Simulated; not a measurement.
Ga (Cmce, No. 64): a calculation's starting geometry.

```
Ga
1.0
     4.52300    0.00000    0.00000
     0.00000    7.66100    0.00000
     0.00000    0.00000    4.52400
Ga
8
Direct
  0.50000 0.15490 0.58100
  0.50000 0.84510 0.41900
  0.50000 0.65490 0.91900
  0.50000 0.34510 0.08100
  0.00000 0.65490 0.58100
  0.00000 0.34510 0.41900
  0.00000 0.15490 0.91900
  0.00000 0.84510 0.08100
```

> What will a HAADF-like image along [111] show? Simulation: incoherent imaging, intensity Z^1.7 per atom, probe width 0.56 Å, thin sample. The probe carries 15 % of its weight in a tail 2.5 times as wide. A slight drift and the speckle of an amorphous layer were added.

The columns repeat on an oblique net of 2.02 × 4.01 Å with an angle of 104° (plane group p2). All columns are alike (Ga). The shortest distance between visible columns is 0.93 Å in projection. Along the beam the structure repeats every 9.98 Å (by the cell; the image doesn't show it).

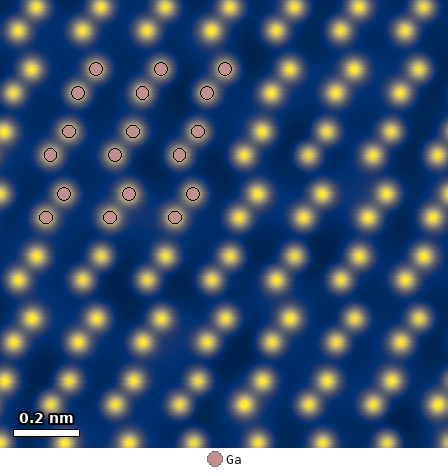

The simulated image, with the columns of the model marked in one corner.
